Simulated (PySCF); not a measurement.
# Run report: Co⁺, atomic calculation

Co⁺, configuration 1s2 2s2 2p6 3s2 3p6 3d8, multiplicity 3. Computed at this level: unrestricted r2SCAN, aug-cc-pVTZ, non-relativistic, point nucleus (PySCF).

**Input file**
```python
from pyscf import gto, scf, dft, mp, cc
import basis_set_exchange as bse
mol = gto.M(atom="Co 0 0 0", charge=1, spin=2, symmetry="D2h",
            basis=gto.basis.parse(bse.get_basis("aug-cc-pVTZ", elements=["Co"], fmt="nwchem")))
mf = dft.UKS(mol, xc="R2SCAN")
mf.irrep_nelec = {'Ag': (5, 3), 'B1g': (1, 1), 'B2g': (1, 1), 'B3g': (1, 1), 'B1u': (2, 2), 'B2u': (2, 2), 'B3u': (2, 2)}
mf.kernel()
```

The script is an equivalent of what the driver set up; the driver started from orbitals of its own, so the log can be shorter than this script's would be, and it computed the properties (radii, ⟨L²⟩, response) afterwards. It held the occupations shell by shell, which the script's counts by irreducible representation don't always enforce.

**The program's output (extracts)**
```
damping factor = 0
level_shift factor = 0
DIIS = <class 'pyscf.scf.diis.CDIIS'>
diis_start_cycle = 1
diis_space = 10
diis_damp = 0
SCF conv_tol = 1e-09
SCF conv_tol_grad = None
number electrons alpha = 14  beta = 12
XC functionals = R2SCAN
    J. W. Furness, A. D. Kaplan, J. Ning, J. P. Perdew, and J. Sun.,  J. Phys. Chem. Lett. 11, 8208-8215 (2020)
    J. W. Furness, A. D. Kaplan, J. Ning, J. P. Perdew, and J. Sun.,  J. Phys. Chem. Lett. 11, 9248-9248 (2020)
    J. W. Furness, A. D. Kaplan, J. Ning, J. P. Perdew, and J. Sun.,  J. Phys. Chem. Lett. 11, 8208-8215 (2020)
    J. W. Furness, A. D. Kaplan, J. Ning, J. P. Perdew, and J. Sun.,  J. Phys. Chem. Lett. 11, 9248-9248 (2020)
cycle= 1 E= -1382.44398641062  delta_E= -0.0074  |g|= 0.163  |ddm|= 0.734
cycle= 2 E= -1382.42223421583  delta_E= 0.0218  |g|= 0.404  |ddm|= 0.271
cycle= 3 E= -1382.44950529742  delta_E= -0.0273  |g|= 0.0307  |ddm|= 0.263
cycle= 4 E= -1382.44970127358  delta_E= -0.000196  |g|= 0.00114  |ddm|= 0.0126
cycle= 5 E= -1382.44970169006  delta_E= -4.16e-07  |g|= 8.54e-05  |ddm|= 0.000959
cycle= 6 E= -1382.44970169499  delta_E= -4.93e-09  |g|= 1.44e-05  |ddm|= 0.000168
cycle= 7 E= -1382.44970169504  delta_E= -5.07e-11  |g|= 6.52e-07  |ddm|= 1.45e-05
converged SCF energy = -1382.44970169504  <S^2> = 2.001938  2S+1 = 3.0012917
```

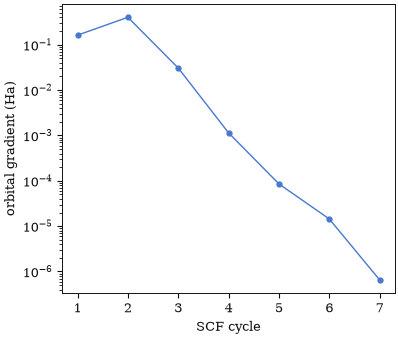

*Convergence: orbital gradient against the SCF cycle.*

The residual comes down, with one marked jump up, by a factor of about 2, at step 2. It goes from 0.16 to 6.5×10⁻⁷ in 7 steps.

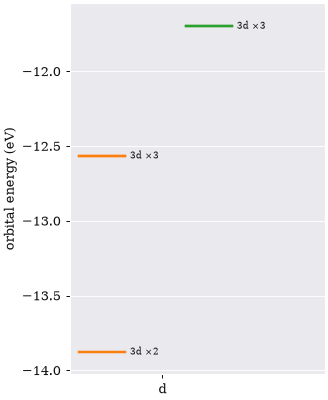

*Orbital energies of the mean field, from the top down to −13.9 eV, by angular momentum, α spin at the left of each column and β at the right; ×n counts the orbitals under one label.*

The highest filled orbital is 3d β at −11.7 eV, the lowest empty one s α at −10.6 eV.

**Results in brief**

| quantity | value |
| --- | --- |
| outcome | converged |
| total energy | −1382.4497 hartree |
| kinetic energy | 1380.5513 hartree |
| ⟨S²⟩ | 2.002 |
| ⟨L²⟩ | 12.03 |
| SCF iterations | 7 |
| hardware | 1 CPU thread, shared host |
| CPU time | 4.3 s (integrals apart) |
